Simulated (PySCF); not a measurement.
C6H6O, SMILES `Oc1ccccc1`.

Method: PBE0/6-31+G*; geometry: GFN2-xTB; program: PySCF. No frequency check shows the geometry to be a minimum.

Input

```python
import numpy as np
from pyscf import gto, scf, dft
from pyscf.scf import atom_ks, atom_hf
from scipy.linalg import block_diag

def solve(mol, dm0=None, hcore=None):
    mf = (dft.UKS if mol.spin else dft.RKS)(mol, xc='pbe0')
    mf.grids.level = 3
    mf = mf.density_fit(auxbasis='def2-universal-jkfit')
    mf.conv_tol, mf.max_cycle = 1e-8, 80
    if hcore is not None:
        mf.get_hcore = lambda *args: hcore
    mf.kernel(dm0)
    if not mf.converged:
        mf = mf.newton().run(mf.mo_coeff, mf.mo_occ, max_cycle=30)
    assert mf.converged, 'SCF not converged'
    return mf

mol = gto.M(atom='''
O     -2.29411    -0.11411     0.00000
C     -0.93509    -0.03413     0.00000
C     -0.20604    -1.21930     0.00000
C      1.17423    -1.17693     0.00000
C      1.84031     0.03818     0.00000
C      1.11514     1.21638     0.00000
C     -0.26809     1.18480     0.00000
H     -2.67312     0.77310     0.00000
H     -0.74031    -2.15600     0.00000
H      1.73450    -2.10005     0.00000
H      2.91923     0.06617     0.00000
H      1.62513     2.16856     0.00000
H     -0.83525     2.10709     0.00000
''', basis='6-31+g*', charge=0, spin=0, verbose=4)
mf = solve(mol)
out = dict(e0=mf.e_tot, dm0=mf.make_rdm1(), c=mf.mo_coeff, occ=mf.mo_occ, eps=mf.mo_energy)
for name, dq, spin in [('cation', 1, 1), ('anion', -1, 1)]:
    ion = mol.copy().set(charge=mol.charge + dq, spin=spin).build()
    mi = solve(ion)
    if spin and dq > 0 and mol.nao < 130:
        c, _, stable, _ = mi.stability(return_status=True)
        if not stable:
            mi = solve(ion, mi.make_rdm1(c, mi.mo_occ))
    print(name, 'vertical energy change / eV', (mi.e_tot - mf.e_tot) * 27.211386)
    out.update({'e_' + name: mi.e_tot, 'dm_' + name: mi.make_rdm1(), 's2_' + name: mi.spin_square()[0], 'eps_' + name: mi.mo_energy, 'occ_' + name: mi.mo_occ})
# spherically averaged free atoms, for the promolecule
atm = atom_ks.get_atm_nrks(mol, xc='pbe0')
pro = block_diag(*[(atm[a[0]][2] * atm[a[0]][3]) @ atm[a[0]][2].T for a in mol._atom])
np.savez('result.npz', pro=pro, **out)
```

Command:

```sh
OMP_NUM_THREADS=1 python input.py
```

The run took 2.2 min on 1 thread of Arm Neoverse V2, on a shared host, peak memory 0.67 GiB.

Partitions, critical points and surface values were worked out afterwards from this run's density.

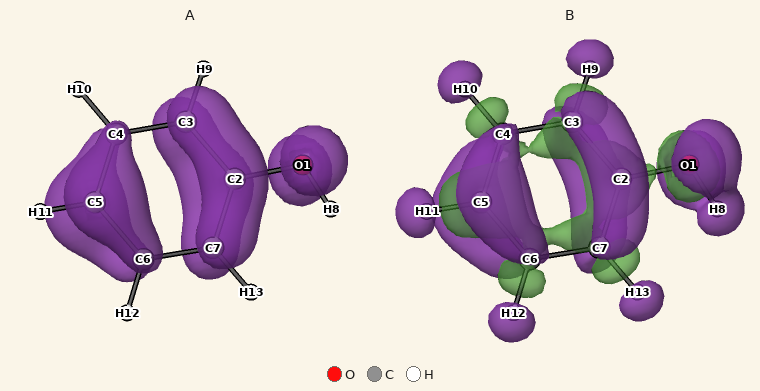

The Fukui function f⁻ from two separate SCF calculations and the density of the HOMO, at ±0.02 e/Å³ (purple positive, green negative).

**Which panel is which, and how good is the frozen-orbital picture?**

B is f⁻ (it has negative regions), A the HOMO density. The HOMO lies on C5 (22 %), O1 (18 %) and C2 (18 %); f⁻ (Hirshfeld-condensed) is largest on C5 (0.15), O1 (0.14) and C2 (0.10); the vertical ionisation energy is 8.48 eV (the stability of the cation's solution wasn't checked). Relaxation shifts 23 % of the electron between atoms. The orbital energy is −6.53 eV.
